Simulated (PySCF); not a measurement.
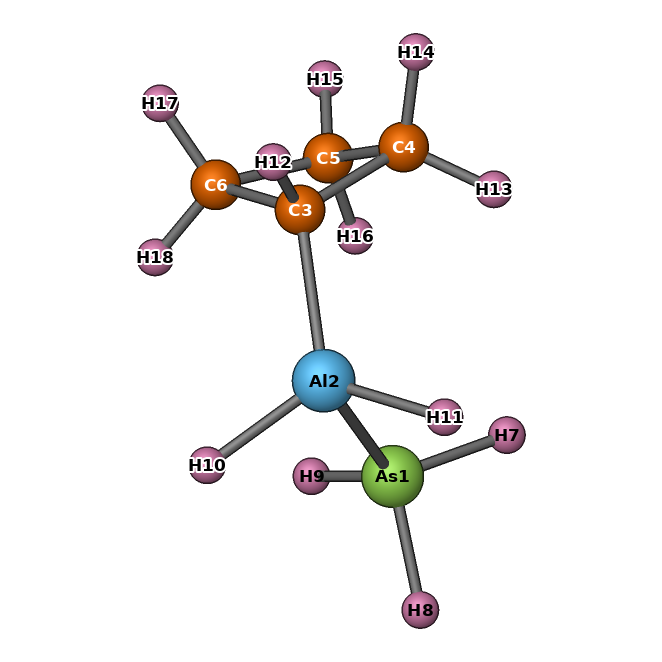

The questions are on isotropic NMR shieldings of the H atoms. The computed structure is the end point of a PBE0-D3(BJ)/def2-SVP optimisation. No frequency run is at hand to confirm it as a minimum. Level of theory: GIAO HF/pcSseg-1 NMR shielding, non-relativistic, gas phase (PySCF 2.14.0).

Question: Which H atom is the most shielded (lowest chemical shift)?

Answer: H12 (30.85 ppm).

Question: Which H atom is the least shielded (highest chemical shift)?

Answer: H10, H11 (27.82 ppm).

Question: How wide is the range of H shifts?

Answer: 3.03 ppm.

Give the isotropic NMR shieldings of the H atoms atom by atom.

```tsv
atom	σ (ppm)
H7	28.02
H8	28.04
H9	28.03
H10	27.82
H11	27.82
H12	30.85
H13	30.31
H14	29.38
H15	29.93
H16	30.80
H17	29.38
H18	30.27
```

Run time: the HF/pcSseg-1 NMR shielding run behind this (18 atoms in its input) took 17 s of wall time on one thread (processor not recorded).
